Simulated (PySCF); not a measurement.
C4H9FSi

Input

```
{"job": {"kind": "uv", "xc": "wB97X-D", "basis": "def2-SVPD", "nstates": 8, "ntriplets": 3}, "charge": 0, "multiplicity": 1}
C      2.273109    -0.067108    -0.256066
Si     0.618798     0.207811     0.622823
C     -0.766764     1.123946    -0.329235
C     -1.730700    -0.032991    -0.044735
F     -2.464504    -0.404056    -1.153550
C     -0.746854    -1.117087     0.408708
H      2.135413    -0.405513    -1.278735
H      2.866190    -0.811973     0.264310
H      2.850952     0.850932    -0.282977
H      0.783127     0.666946     2.007458
H     -1.122682     2.090892     0.013738
H     -0.586908     1.197030    -1.399893
H     -2.463811     0.214918     0.728062
H     -1.090267    -1.696472     1.260587
H     -0.559512    -1.809286    -0.409754
```

Command:

```sh
OMP_NUM_THREADS=1 python probes_run.py task.json out
```

Geometry: GFN2-xTB.

All numbers below come from PySCF 2.14.0, wB97X-D/def2-SVPD, SCF density, gas phase.

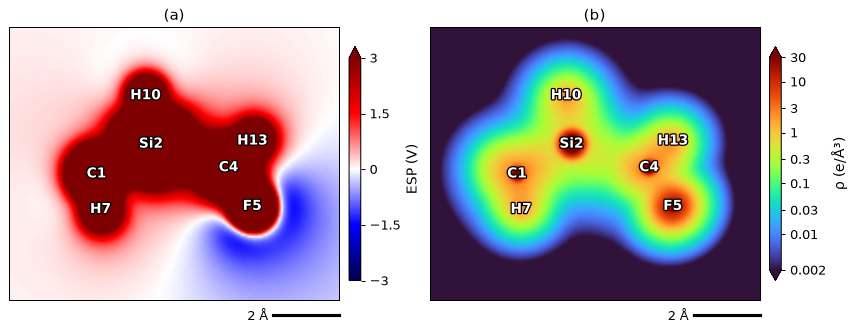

Figure 1. (a) molecular electrostatic potential; (b) total electron density on the plane of atoms F5, C4 and H13.

Q: What does the map show?

A: The section cuts through C, Si, F and H sites.
C–F (1.38 Å): ρ at the midpoint is about 2.1 e/Å³, with its minimum of 1.6 e/Å³ about 0.5 Å from C.
C–Si (1.89 Å): the density is about 0.93 e/Å³ at the midpoint.
C–H (1.09 Å): the density is about 1.9 e/Å³ at the midpoint.
Si–H (1.47 Å): the density is about 0.78 e/Å³ at the midpoint.
In this plane, outside the dense part of the molecule, the potential is most negative (−1.4 V) near F5.

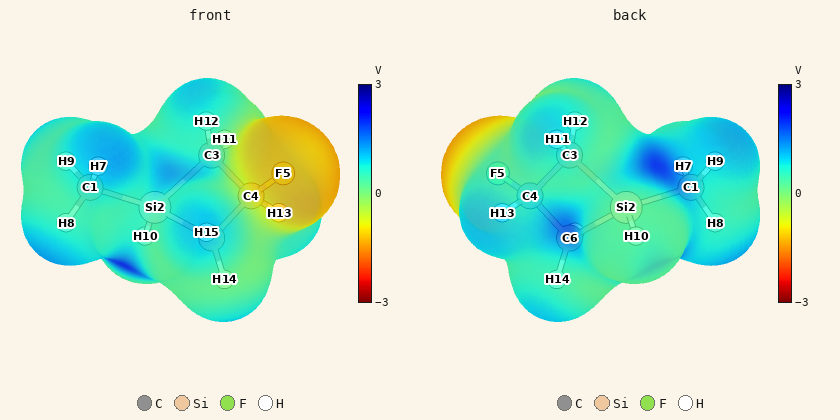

Figure 2. The molecular electrostatic potential painted on the density surface at 0.004 e/bohr³, seen from the front and from behind; red is negative and blue positive.

Q: Which sites attract a positive test charge, and which a negative one?

A: A positive charge is drawn to the negative regions and a negative charge to the positive ones. The most negative region (about −1.4 V, or −32 kcal/mol for a unit charge) lies over F5, the most positive (about +2.0 V, or +46 kcal/mol for a unit charge) over Si2.

Q: How polar is the molecule by this calculation?

A: Its dipole moment is 2.25 D.

Timing: the TDDFT wB97X-D/def2-SVPD run behind this (15 atoms in its input) took 69 s of wall time on one thread of Arm Neoverse N1, with a peak memory of 0.84 GiB. The host was shared, so the time is rough.
